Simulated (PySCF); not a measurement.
```xyz
2

At    0.0000    0.0000   -0.2017
F     0.0000    0.0000    2.2293
```

Core potentials replace the inner electrons of At.

These are results of PBE0/aug-cc-pVDZ(-PP), non-relativistic Hamiltonian with scalar-relativistic core potentials where named, at a bond length of 2.431 Å (PySCF), not measurements.

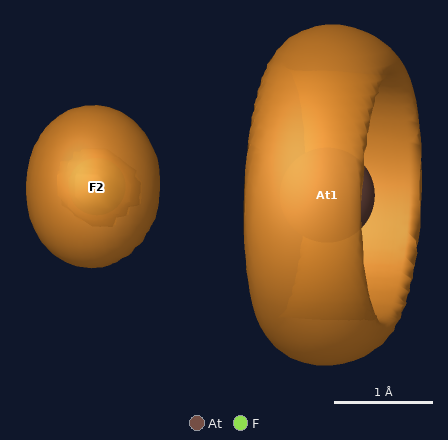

AtF (charge −1, doublet). Isosurface of the ELF at 0.75 (orange), seen from one side. Core shells and regions of very low density are left out.

**What do the ELF domains correspond to?**

The ELF exceeds this value in one region wrapped around At (its valence shell) and one region wrapped around F (its valence shell). Along the contacts the grid gives the following. At–F (2.43 Å): the ELF is about 0.25 at the midpoint.
